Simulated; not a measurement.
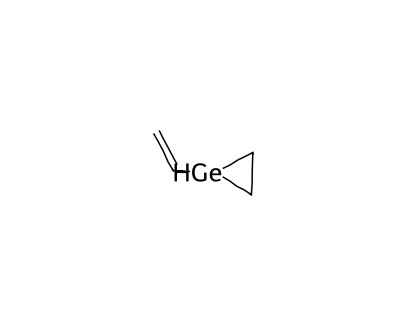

(Drawn from a calculation with the program.)

A structural formula.

**Transcribe the drawing into SMILES.**

C=[CH][GeH]1[CH2][CH2]1

**What is the molecular formula?**

C4H8Ge.

**An optimisation with PBE-D4/def2-SVP gave a structure of which point group?**

C1. Other conformers may differ.

The run behind this (13 atoms in its input) needed 44 s on 2 threads of AMD EPYC 7R13. The host was shared, so the time is rough. The program was a development build.
